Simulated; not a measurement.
**Single-point calculation of CH₇AlN₂O**

System: CH₇AlN₂O.
Method: wB97M-V/6-31G*, RKS.

A bond length was changed on purpose from its optimised value.

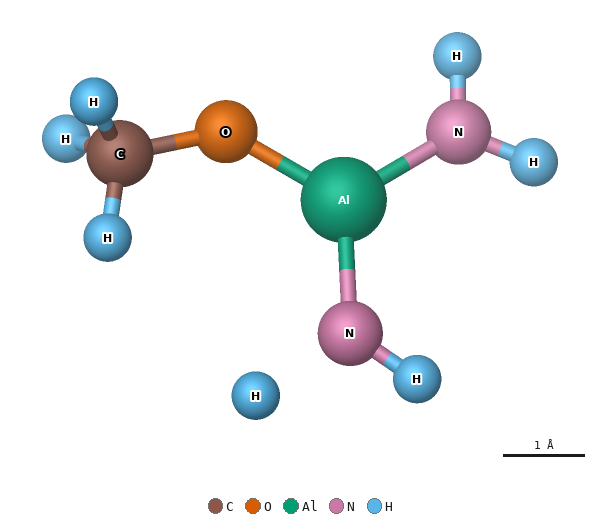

**Figure 1.** The structure as given in the input (ball-and-stick view, seen at a tilt). Sticks mark near contacts.

Input:
```yaml
crystal:
  periodic: [false, false, false]
  atoms:
    - {symbol: C, position_ang: [-1.515397, 0.215241, 1.109948]}
    - {symbol: O, position_ang: [-0.767797, -0.795659, 0.513948]}
    - {symbol: Al, position_ang: [0.607603, -0.871059, -0.460952]}
    - {symbol: "N", position_ang: [1.438503, 0.600841, -0.977752]}
    - {symbol: "N", position_ang: [1.170603, -2.472659, -0.934552]}
    - {symbol: H, position_ang: [-1.596997, 0.042841, 2.189348]}
    - {symbol: H, position_ang: [-1.078497, 1.213241, 0.966848]}
    - {symbol: H, position_ang: [-2.531297, 0.236541, 0.698348]}
    - {symbol: H, position_ang: [2.267803, 0.630441, -1.546252]}
    - {symbol: H, position_ang: [1.000200, 2.002300, -0.630500]}
    - {symbol: H, position_ang: [1.966003, -2.667959, -1.517452]}
    - {symbol: H, position_ang: [0.723303, -3.327759, -0.650452]}
basis:
  gaussian: {orbitals: 6-31G_st_-spherical.json}
magnetization: {spin_polarized: false, initial_magnetization: 0}
hamiltonian: {xc: {name: wB97M-V}}
accuracy: high
output: {orbitals: {seedname: orbitals}}
```

Hardware: 1 thread of Arm Neoverse V1, 112 GiB of memory available, shared host.

Command:
```bash
dft run job.yaml --threads 1 --pin off --max-ram 2610MiB --events-out events.jsonl --progress --plain --runs-dir runs
```

The program's output:
```
Functional definition: wB97M-V
  name "wB97M-V"
  parameter omega = 0.3/bohr
  parameter cx = 0.15
  parameter cx01 = 1.007
  parameter cx10 = 0.259
  parameter css00 = 0.443
  parameter css04 = -1.437
  parameter css10 = -4.535
  parameter css20 = -3.390
  parameter css43 = 4.278
  parameter cos00 = 1.000
  parameter cos10 = 1.358
  parameter cos20 = 2.924
  parameter cos21 = -8.812
  parameter cos60 = -1.390
  parameter cos61 = 9.142
  parameter b = 6.0
  parameter c = 0.01
  gx(w, u) = 1 - cx + cx01*u + cx10*w
  gss(w, u) = css00 + css04*u^4 + css10*w + css20*w^2 + css43*w^4*u^3
  gos(w, u) = cos00 + cos10*w + (cos20 + cos21*u)*w^2 + (cos60 + cos61*u)*w^6
  exchange = spin_sum(e_x_unif_sr(omega)*gx(b97_w, b97_u_x)) + cx*exact_x_sr(omega) + exact_x_lr(omega)
  correlation = spin_sum(e_c_pw_mod_same_spin*gss(b97_w, b97_u_same))
      + integral(e_c_pw_mod_opposite_spin*gos(b97_w_opposite, b97_u_opposite)) + vv10(b, c)
2088 factors; integrals over basis functions are off by at most 6.9e-9 eV
432 factors; integrals over basis functions are off by at most 2.2e-9 eV
mean field evaluation 1: about -12761.3069 eV, gradient 7.2e1 eV
mean field evaluation 2: about -12760.8575 eV, gradient 7.4e1 eV
mean field evaluation 4: about -12771.8128 eV, gradient 2.7e0 eV
mean field evaluation 8: about -12771.9880 eV, gradient 1.1e-1 eV
mean field evaluation 16: about -12771.9881 eV, gradient 5.4e-5 eV
mean field -12771.98810751 eV, -469.3619057866 hartree, gradient 8.8e-8 eV, S^2 0.000000; 0 other end points of the search recorded, 0 dependent functions left out
reference -12771.98811295 eV, -469.3619059864 hartree; 24, 24 occupied and 64, 64 virtual orbitals, 2088 factors
Total energy: -12771.98811295 eV, -469.3619059864 hartree
```

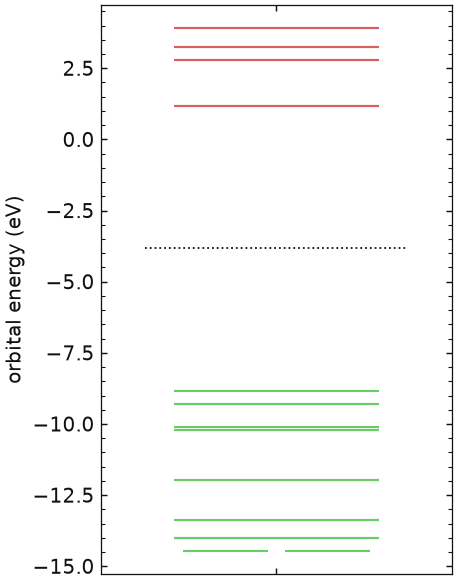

**Figure 2.** Orbital energies near the frontier; the dotted line parts filled from empty levels, and levels within 0.02 eV of each other stand side by side. Highest filled −8.83 eV, lowest empty 1.16 eV, 9.99 eV apart.

Results in brief:

```csv
quantity,value
outcome,converged
total energy,−469.361906 hartree
basis functions,88
SCF solution under orbital rotations,stable
HOMO,−8.83 eV
LUMO,1.16 eV
wall time,2.2 min
peak memory,0.68 GiB
```
